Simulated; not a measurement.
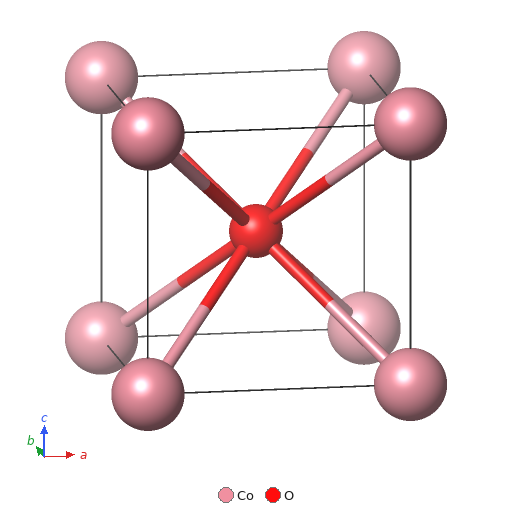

System: CoO, space group Pm-3m (No. 221) (cell built by us, not taken from a database). The picture shows the cell.

Starting cell:
```xyz
2
Lattice="2.6314 0.0000 0.0000 0.0000 2.6314 0.0000 0.0000 0.0000 2.6314" Properties=species:S:1:pos:R:3 pbc="T T T"
Co    0.0000    0.0000    0.0000
O     1.3157    1.3157    1.3157
```

Method: several magnetic starts of one crystal ranked at fixed atoms, signs over the magnetic atoms (u up, d down), a propagation vector with a half doubling the cell with reversed moments; plane-wave DFT of a periodic cell, U on orthogonalised atomic d orbitals. Level: r2SCAN. Hubbard U_eff: Co 3.32 eV.

- cell charge: 0 e
- exact exchange fraction: 0
- dispersion correction: none
- potentials: PAW default
- wave cutoff: 500 eV
- k mesh: 10x10x10
- occupation rule: Gaussian
- occupation width: 0.02 eV

The k mesh is that of the cell as given; doubled cells use half as many points along the doubled vectors; key: 1 = non-magnetic; 2 = ferromagnetic; 3 = parallel large; 4 = antiferromagnetic doubled q=(0 0 1/2); 5 = antiferromagnetic doubled q=(0 1/2 1/2); 6 = antiferromagnetic doubled q=(1/2 1/2 1/2); 7 = parallel small.

Describe the result: the energy above the lowest of each magnetic start.

Among these starts the lowest is no. 4; the next, no. 6, is 8 meV/atom higher.

```tsv
magnetic start	energy above the lowest (meV/atom)	largest site moment (μB)	final order
no. 1	1902	0.000	non-magnetic
no. 2	38	2.672	ferromagnetic
no. 3	38	2.672	ferromagnetic
no. 4	0	2.634	antiferromagnetic
no. 5	39	2.682	antiferromagnetic
no. 6	8	2.650	antiferromagnetic
no. 7	38	2.672	ferromagnetic
```

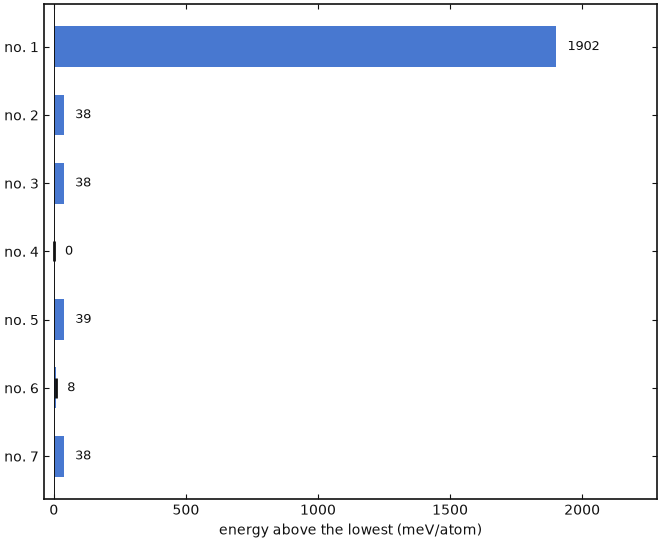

Caveats: filled bands differ between k-points; not tested for a lower state; the state may not be the lowest.

Cost: 7 timed runs behind this (r2SCAN+U single point; inputs of 2 to 4 atoms) took 1.9 to 38 s of wall time each (median 12 s), on one thread of AMD EPYC 9R45 (Zen 5). Launch command: `dft run input.yaml --threads 1 --pin off --max-ram 2560MiB --backend cpu --events-out ev --progress --plain --runs-dir out`. The hosts were shared, and the program was a development build.
